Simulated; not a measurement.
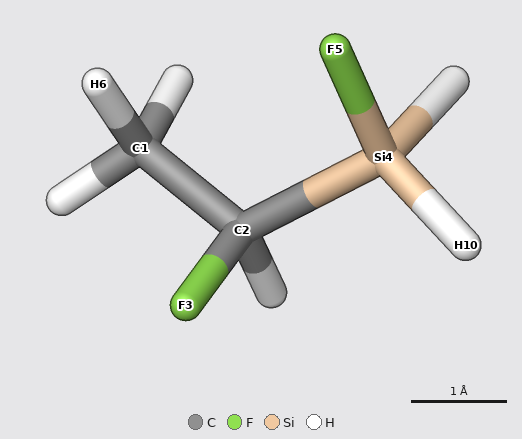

This is the input geometry for a relaxation of C2H6F2Si (coarse preliminary run). Style: stick. Shown from a free direction.

The start comes from a force field.

These are results of RKS PBE-D4/def2-SVP, not measurements.

The input:
```yaml
crystal:
  periodic: [false, false, false]
  atoms:
    - {symbol: C, position_ang: [-0.865000, -0.330500, 1.075800]}
    - {symbol: C, position_ang: [0.450100, -0.285300, 0.397500]}
    - {symbol: F, position_ang: [1.259200, 0.458300, 1.174000]}
    - {symbol: Si, position_ang: [0.591000, 0.395600, -1.341500]}
    - {symbol: F, position_ang: [-0.202500, 1.810700, -1.412400]}
    - {symbol: H, position_ang: [-1.312400, 0.747000, 1.152300]}
    - {symbol: H, position_ang: [-0.807300, -0.682800, 2.084600]}
    - {symbol: H, position_ang: [-1.596900, -0.875800, 0.501700]}
    - {symbol: H, position_ang: [0.854100, -1.286100, 0.442000]}
    - {symbol: H, position_ang: [1.914100, 0.520500, -1.813400]}
    - {symbol: H, position_ang: [-0.219100, -0.528600, -2.239900]}
basis:
  gaussian: {orbitals: def2-SVP}
hamiltonian: {xc: pbe, dispersion: d4}
relax: {f_tol: 0.03, max_steps: 200}
```

Command:
```bash
dft run in.yaml --threads 4 --pin off --events-out ev --progress --plain --max-ram 10444MiB
```

What does the optimiser find from here?

Answer. The largest move after the best rigid fit is that of F3, 0.11 Å. Largest moves by element: F 0.11 Å, H 0.08 Å, Si 0.07 Å, C 0.06 Å. Some distances before and after: Si4–H10 1.410 → 1.499 Å, C2–F3 1.346 → 1.408 Å, C1–H6 1.169 → 1.108 Å, C1–C2 1.480 → 1.521 Å. Among the angles between lasting bonds that change: C1–C2–Si4 120.2° → 114.3°, C2–Si4–H10 114.4° → 110.1°, H6–C1–H8 104.0° → 108.2°. The energy falls by 0.448 eV in 4 geometry steps. The largest force component goes from 2.8 to 0.017 eV/Å.

The structure at the end:

```xyz
11

C    -0.9013   -0.2787    1.0713
C     0.4768   -0.3042    0.4280
F     1.3707    0.4665    1.1961
Si    0.5246    0.3771   -1.3518
F    -0.2230    1.8396   -1.3706
H    -1.3188    0.7477    1.0692
H    -0.8478   -0.6338    2.1204
H    -1.6003   -0.9384    0.5172
H     0.8692   -1.3511    0.4111
H     1.9450    0.5588   -1.7958
H    -0.2296   -0.5404   -2.2743
```

After the run, drawn alike:

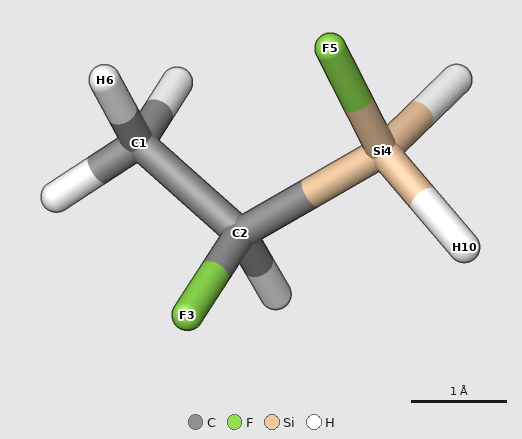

The run behind this (11 atoms in its input) took 5.5 s on 4 threads of Arm Neoverse V2. The host was shared, so the time is rough. The program was a development build.
